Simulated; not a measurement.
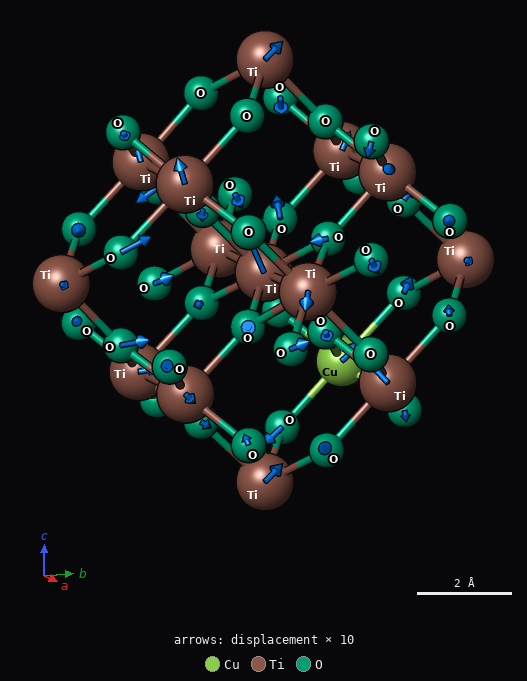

A relaxation of a defect cell of composition Cu$_{2}$Ti$_{22}$O$_{48}$. The starting structure is drawn; blue arrows show the displacements, 10 times their true length.

The picture is a ball-and-stick view of the atoms within 5.0 Å of the atom that moves most (axes of the cell of the calculation, reduced to other axes), seen slightly off an axis. Lengths and directions refer to the drawn axes.

The calculation used DFT, PBEsol, PAW, plane waves. Set-up: plane-wave cutoff 420 eV; k-point mesh 1 × 1 × 1; mesh shifted by (0.25, 0.25, 0.25); no spin polarisation; atoms relaxed in a fixed cell; force threshold 0.03 eV/Å; at most 80 steps.

**What did the optimiser do to the structure, and how much energy did it gain?**

A Ti atom moves most: 0.10 Å along [0 −1 2]. Largest moves by element: Ti 0.10 Å, O 0.08 Å, Cu 0.08 Å. The cell stays as it was. Near-neighbour distances that change, for instance: O–Ti 1.940 → 2.069 Å, Cu–O 1.916 → 2.039 Å, O–Ti 2.024 → 1.904 Å, O–Ti 1.954 → 1.856 Å. Among the angles between lasting bonds that change: Ti–O–Ti 127.9° → 132.0°, Ti–O–Ti 132.7° → 128.9°, Ti–O–Ti 127.9° → 131.1°. The energy falls by 0.725 eV per cell of the calculation in 9 geometry steps. Largest force component: 1.6 eV/Å at the start, 0.017 eV/Å at the end.

Timing: the PBEsol relaxation behind this (72 atoms in its input) needed 16 s on one NVIDIA GB200 GPU, with 8 threads of Arm Neoverse V2. Launch command: `dft run in.yaml --threads 8 --pin off --max-ram 118750MiB --runs-dir r --events-out ev --progress --plain --backend cuda --devices 0, --max-vram 170GiB`. The host was shared, and the program was a development build.
